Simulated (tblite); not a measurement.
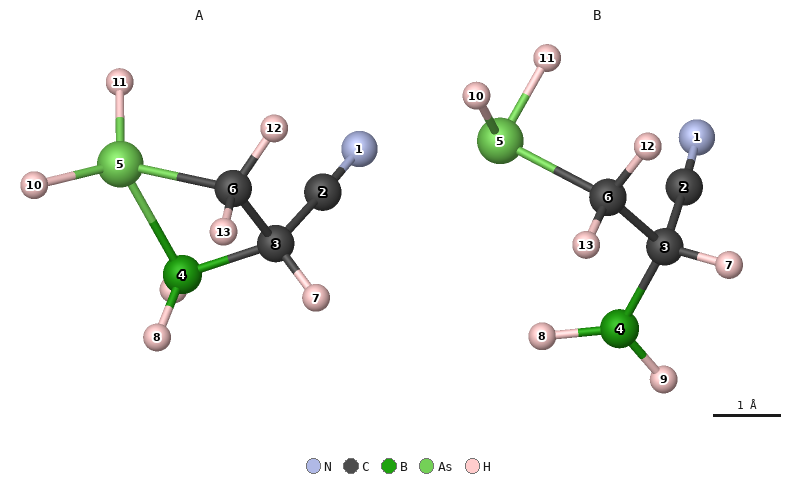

Two geometries of C3H7AsBN, drawn at one scale. One is the start of a relaxation, the other its converged end. The picture is a ball-and-stick view, seen from a free direction.

The calculation used tblite, GFN2-xTB geometry optimisation, gas phase. 

**Which geometry has the lower energy?**

Structure B is the relaxed one. The largest move after the best rigid fit is that of H9, 1.97 Å. Largest moves by element: H 1.97 Å, B 1.03 Å, N 0.94 Å, C 0.56 Å, As 0.44 Å. Near-neighbour distances that change, for instance: B4–As5 2.036 → 3.486 Å, B4–C6 2.192 → 2.650 Å, C3–As5 2.637 → 2.958 Å, As5–H10 1.553 → 1.508 Å. Bonds break: B4–As5 (2.04 → 3.49 Å). Among the angles between lasting bonds that change: H10–As5–H11 117.6° → 89.1°, B4–C3–C6 90.9° → 116.2°, C6–As5–H10 117.3° → 92.5°. Groups turn about C3–C6 by about 40°. Over 167 geometry steps the energy falls by 147.3 kJ/mol. Cost: 1.4 s on 1 thread of Arm Neoverse N1, on a shared host.
